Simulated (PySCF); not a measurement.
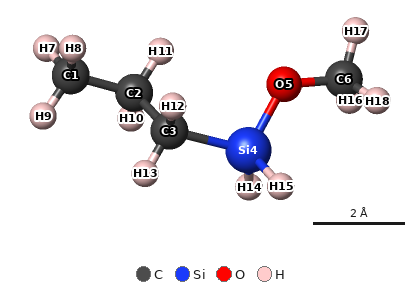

**Figure 1.** The structure (ball-and-stick view, seen at a tilt; atoms are numbered from 1 in the order of the input). Bond lengths as drawn: C–C 1.52 to 1.53 Å, C–H 1.10 to 1.11 Å, C–O 1.40 Å, C–Si 1.87 Å, H–Si 1.50 Å and O–Si 1.67 Å.

## Two runs on C₄H₁₂OSi

System: C₄H₁₂OSi.
Method of run 1: GIAO PBE0/STO-3G NMR shielding, non-relativistic, gas phase (PySCF 2.14.0).

The geometry comes from this level: PBE0-D3(BJ)/def2-SVP. Text and figures count atoms from 1; the logs count them from 0 in places.

### Input, run 1
```
{"job": {"kind": "nmr", "xc": "PBE0", "basis": "STO-3G", "pop": true}, "charge": 0, "multiplicity": 1}
C     -2.862075     0.125622    -0.073861
C     -1.398914     0.458765    -0.322329
C     -0.584483    -0.731214    -0.829203
Si     1.228836    -0.361851    -1.084726
O      1.821278     0.137477     0.394185
C      3.133552     0.567029     0.612225
H     -3.421746     1.001996     0.288154
H     -2.964770    -0.671072     0.680520
H     -3.353224    -0.228096    -0.994879
H     -1.327949     1.287393    -1.049030
H     -0.939852     0.837150     0.606504
H     -0.651088    -1.573535    -0.117304
H     -0.995956    -1.108305    -1.783649
H      1.434603     0.724851    -2.100045
H      1.972105    -1.575437    -1.558809
H      3.389371     1.452413    -0.000088
H      3.246555     0.845872     1.671383
H      3.874409    -0.224097     0.390157
```

The first line tells a small driver script what to run in PySCF; the rest is the geometry in Å.

Hardware: 1 CPU thread, shared host.

### Output (run 1)
```
coarse grid: 14496 points
cycle   1  E = -517.6744051743  dE =  2.281e-01  |g| = 5.433e-01  |ddm| = 4.857e+00
cycle   2  E = -517.6351480196  dE =  3.926e-02  |g| = 6.953e-01  |ddm| = 1.756e+00
cycle   3  E = -517.7769280154  dE = -1.418e-01  |g| = 3.643e-02  |ddm| = 9.903e-01
cycle   4  E = -517.7772681273  dE = -3.401e-04  |g| = 1.914e-02  |ddm| = 7.924e-02
cycle   5  E = -517.7773847361  dE = -1.166e-04  |g| = 2.188e-03  |ddm| = 2.920e-02
cycle   6  E = -517.7773863677  dE = -1.632e-06  |g| = 5.340e-04  |ddm| = 4.035e-03
final grid: 132432 points
cycle   7  E = -517.7385977336  dE = -5.585e-06  |g| = 5.007e-03  |ddm| = 1.535e-02
cycle   8  E = -517.7385986615  dE = -9.279e-07  |g| = 4.701e-03  |ddm| = 1.266e-02
cycle   9  E = -517.7386053470  dE = -6.685e-06  |g| = 3.028e-04  |ddm| = 6.352e-03
cycle  10  E = -517.7386053771  dE = -3.014e-08  |g| = 1.325e-05  |ddm| = 4.573e-04
cycle  11  E = -517.7386053772  dE = -5.753e-11  |g| = 8.584e-06  |ddm| = 3.765e-05
converged SCF energy = -517.7386053772

GIAO shielding tensors (ppm)
atom      isotropic    diamagn.    paramagn.     s11        s22        s33       span
  0 C      213.455     241.571     -28.116    205.208    206.142    229.016     23.808
  1 C      209.599     246.336     -36.737    197.822    209.501    221.475     23.653
  2 C      225.353     246.700     -21.347    213.661    221.700    240.699     27.038
  3 Si     537.642     869.744    -332.102    480.845    515.971    616.111    135.266
  4 O      436.055     388.018      48.038    344.500    454.134    509.533    165.033
  5 C      186.685     243.997     -57.312    162.986    164.836    232.234     69.248
  6 H       31.685      28.412       3.274     26.335     28.224     40.497     14.161
  7 H       31.833      29.851       1.981     26.667     29.666     39.166     12.499
  8 H       31.868      28.659       3.208     26.626     29.521     39.455     12.829
  9 H       31.857      32.845      -0.988     25.469     31.371     38.731     13.262
 10 H       31.599      34.270      -2.671     24.030     32.300     38.467     14.437
 11 H       32.069      33.346      -1.277     25.941     30.800     39.467     13.526
 12 H       32.410      31.849       0.561     25.823     30.543     40.863     15.040
 13 H       30.483      32.881      -2.398     26.531     28.388     36.529      9.997
 14 H       30.403      31.877      -1.474     26.167     27.958     37.084     10.917
 15 H       31.317      29.678       1.639     27.160     28.898     37.892     10.732
 16 H       30.589      29.810       0.779     26.265     27.582     37.919     11.653
 17 H       31.306      28.665       2.641     27.105     28.662     38.150     11.046
```

The input of run 2 differs as follows (lines with − go, lines with + come):
```diff
-"basis": "STO-3G"
+"basis": "6-311+G(2d,p)"
```

Predict how the results change.

The total energy of run 2 is 3975.6 kcal/mol lower, which measures the change of settings and not a stability. The HOMO goes from −3.83 to −7.92 eV. The LUMO goes from 7.41 to 0.26 eV. The dipole moment goes from 0.69 to 0.25 D. Of all shieldings, the largest change is that of Si4, by −187.1 ppm. Diffuse functions give room to the loosely bound empty orbitals, which lowers the LUMO. The SCF takes 14 iterations against 11. The basis functions go from 46 to 242.

### Output (run 2)
```
coarse grid: 14496 points
cycle   1  E = -523.9671998514  dE =  2.952e-01  |g| = 7.277e-01  |ddm| = 3.378e+00
cycle   2  E = -523.7968207270  dE =  1.704e-01  |g| = 1.183e+00  |ddm| = 1.979e+00
cycle   3  E = -524.0696157019  dE = -2.728e-01  |g| = 1.155e-01  |ddm| = 1.545e+00
cycle   4  E = -524.0717514200  dE = -2.136e-03  |g| = 5.062e-02  |ddm| = 1.323e-01
cycle   5  E = -524.0723590412  dE = -6.076e-04  |g| = 7.703e-03  |ddm| = 5.444e-02
cycle   6  E = -524.0723721057  dE = -1.306e-05  |g| = 2.321e-03  |ddm| = 8.678e-03
cycle   7  E = -524.0723733419  dE = -1.236e-06  |g| = 4.154e-04  |ddm| = 1.767e-03
final grid: 132432 points
cycle   8  E = -524.0740391547  dE = -5.221e-05  |g| = 1.041e-02  |ddm| = 6.282e-02
cycle   9  E = -524.0740206174  dE =  1.854e-05  |g| = 1.428e-02  |ddm| = 1.834e-02
cycle  10  E = -524.0740609194  dE = -4.030e-05  |g| = 1.579e-03  |ddm| = 1.095e-02
cycle  11  E = -524.0740614055  dE = -4.861e-07  |g| = 2.479e-04  |ddm| = 1.503e-03
cycle  12  E = -524.0740614188  dE = -1.327e-08  |g| = 7.870e-05  |ddm| = 2.848e-04
cycle  13  E = -524.0740614202  dE = -1.402e-09  |g| = 2.262e-05  |ddm| = 9.049e-05
cycle  14  E = -524.0740614203  dE = -1.148e-10  |g| = 4.290e-06  |ddm| = 2.171e-05
converged SCF energy = -524.0740614203

GIAO shielding tensors (ppm)
atom      isotropic    diamagn.    paramagn.     s11        s22        s33       span
  0 C      167.231     243.291     -76.061    153.632    159.734    188.325     34.693
  1 C      166.362     243.252     -76.890    157.156    167.828    174.101     16.945
  2 C      167.807     246.670     -78.863    153.950    166.386    183.086     29.136
  3 Si     350.495     878.329    -527.834    290.789    340.118    420.577    129.788
  4 O      326.039     389.289     -63.251    293.773    333.617    350.726     56.953
  5 C      133.809     236.015    -102.206    105.303    108.170    187.953     82.650
  6 H       30.291      29.106       1.185     25.884     27.688     37.300     11.416
  7 H       30.690      29.969       0.721     27.010     28.924     36.135      9.125
  8 H       30.677      29.906       0.771     27.083     28.753     36.197      9.114
  9 H       30.180      31.557      -1.377     24.940     30.239     35.362     10.423
 10 H       29.830      32.303      -2.473     23.765     30.988     34.737     10.972
 11 H       30.595      32.302      -1.707     27.054     29.695     35.037      7.983
 12 H       31.139      30.945       0.194     27.120     29.735     36.562      9.442
 13 H       26.486      29.419      -2.933     23.592     25.179     30.687      7.095
 14 H       26.396      28.842      -2.446     23.224     24.894     31.072      7.848
 15 H       28.021      26.763       1.258     24.142     25.712     34.210     10.068
 16 H       27.870      28.148      -0.278     23.783     25.676     34.152     10.369
 17 H       28.002      26.622       1.380     24.149     25.539     34.317     10.168
```

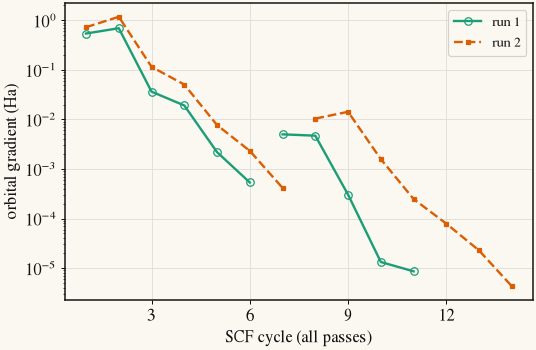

**Figure 2.** Convergence of the two runs: orbital gradient against the SCF cycle. A break in a curve parts two SCF passes (coarse and final grid). Run 1 takes 11 cycles in all, and run 2 takes 14.

### The two runs side by side

| quantity | run 1 | run 2 |
| --- | --- | --- |
| outcome | converged | converged |
| total energy (hartree) | −517.738605 | −524.074061 |
| HOMO (eV) | −3.83 | −7.92 |
| LUMO (eV) | 7.41 | 0.26 |
| dipole moment (D) | 0.69 | 0.25 |
| shielding of C1 (ppm) | 213.5 | 167.2 |
| shielding of C2 (ppm) | 209.6 | 166.4 |
| shielding of C3 (ppm) | 225.4 | 167.8 |
| shielding of Si4 (ppm) | 537.6 | 350.5 |
| shielding of O5 (ppm) | 436.1 | 326.0 |
| shielding of C6 (ppm) | 186.7 | 133.8 |
| shielding of H15 (ppm) | 30.4 | 26.4 |
| SCF iterations | 11 | 14 |
| basis functions | 46 | 242 |
| wall time (shared host) | 3.5 s | 27 s |
